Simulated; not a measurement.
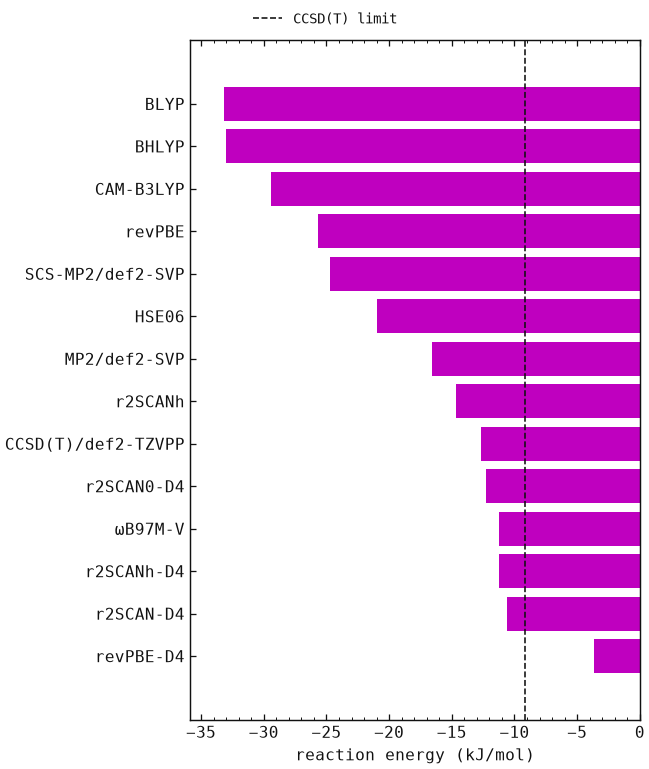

Electronic reaction energy of CH₈SeSi₂ ([SiH3]C[SiH2][SeH]) + H₂ ([H][H]) → SiH₄Se ([SiH3][SeH]) + CH₆Si (C[SiH3]) (SMILES in brackets) at several levels (functionals in def2-TZVPP unless a basis is named), isolated molecules at PBE0-D4 triple-zeta geometries, minima by their frequencies, no zero-point or thermal terms. The line is frozen-core CCSD(T) at the basis limit (MP2 extrapolated from triple and quadruple zeta, plus CCSD(T) less MP2 in a smaller set). No dispersion term is added to BLYP, BHLYP, CAM-B3LYP, revPBE, HSE06 and r2SCANh. The distance of SCS-MP2/def2-SVP, MP2/def2-SVP and CCSD(T)/def2-TZVPP to the limit includes basis error.

Question: What range do the values span, the line included?

Answer: From −33.2 kJ/mol (BLYP) to −3.6 kJ/mol (revPBE-D4).

Question: What do zero-point energy and temperature add?

Answer: Zero-point change 15.9 kJ/mol; at 298.15 K and 1 bar the CCSD(T) limit plus thermal terms gives an enthalpy of reaction of 2.0 and a free energy of −8.4 kJ/mol (harmonic PBE0-D4 modes, ideal gas).

Caveats: no scalar relativity up to krypton; outer-core shells are correlated without core-valence functions, which makes the correlated values less sure; one conformer of each flexible molecule.
